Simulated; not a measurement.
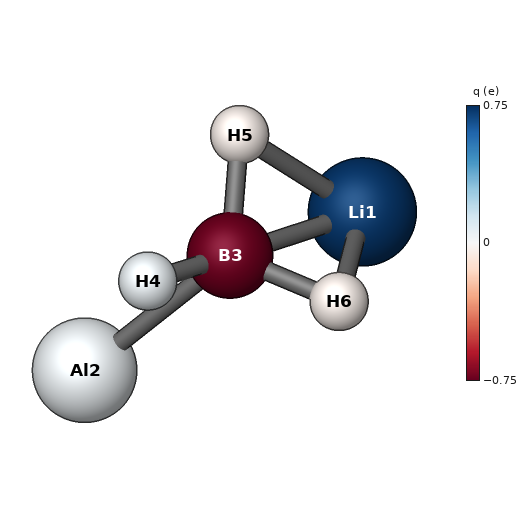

Atoms are coloured by their Mulliken charges. Computed geometry: PBE0-D4/def2-TZVP optimisation. No frequency run is at hand to confirm it as a minimum. Method: RKS PBE0-D4/def2-TZVP.

Q: Which atom carries the highest charge (most positive or least negative)?

A: Li1 (0.72 e).

Q: And the lowest?

A: B3 (−0.73 e).

List the Mulliken charges.

```csv
atom,value (e)
Li1,0.72
Al2,0.04
B3,−0.73
H4,0.04
H5,−0.04
H6,−0.04
```

Mulliken values depend strongly on the basis set and can even reverse the polarity of a bond.

Run time: the PBE0-D4/def2-TZVP run behind this (6 atoms in its input) took 11 s of wall time on 2 threads of Intel Xeon Platinum 8175M. The host was shared with other jobs. The program was a development build.
